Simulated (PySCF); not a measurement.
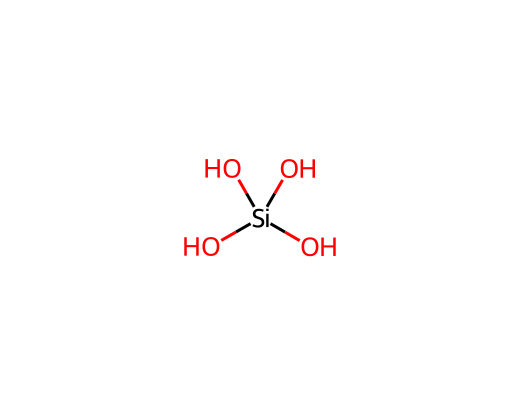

The drawing above gives the connectivity. Computed geometry: PBE0-D3(BJ)/def2-SVP optimisation. No frequency run is at hand to confirm it as a minimum.

Describe the 3D structure.

Formula H₄O₄Si. As SMILES it reads `O[Si](O)(O)O`. It has no ring. Among its groups: Si–O bond. Coordination: 4 O bent; 1 Si tetrahedral.

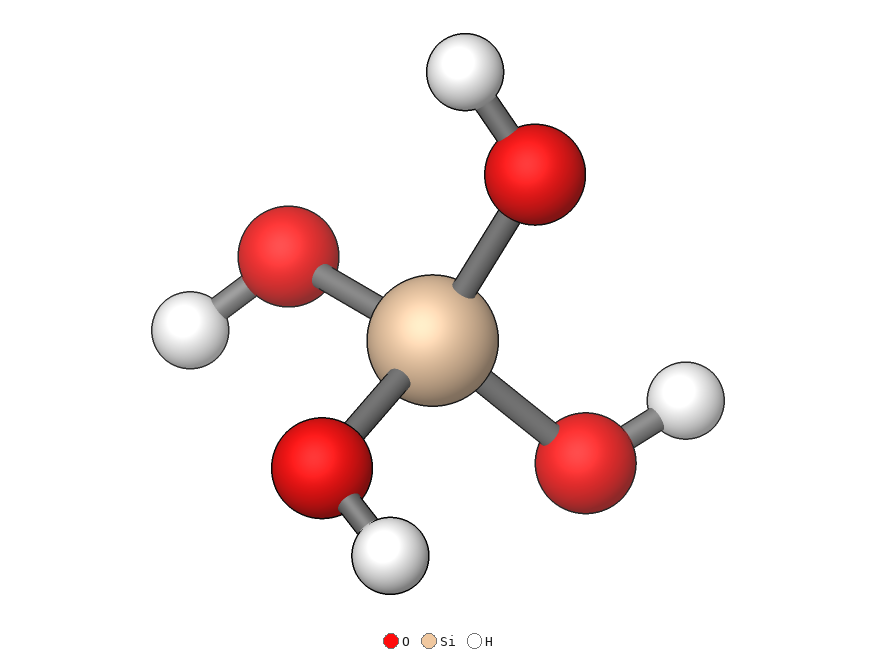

Run time: the PBE0-D3(BJ)/def2-SVP geometry optimisation behind this (9 atoms in its input) took 30 s on one thread of AMD EPYC 7B13, with a peak memory of 0.4 GiB. The host was shared, so the time is rough.
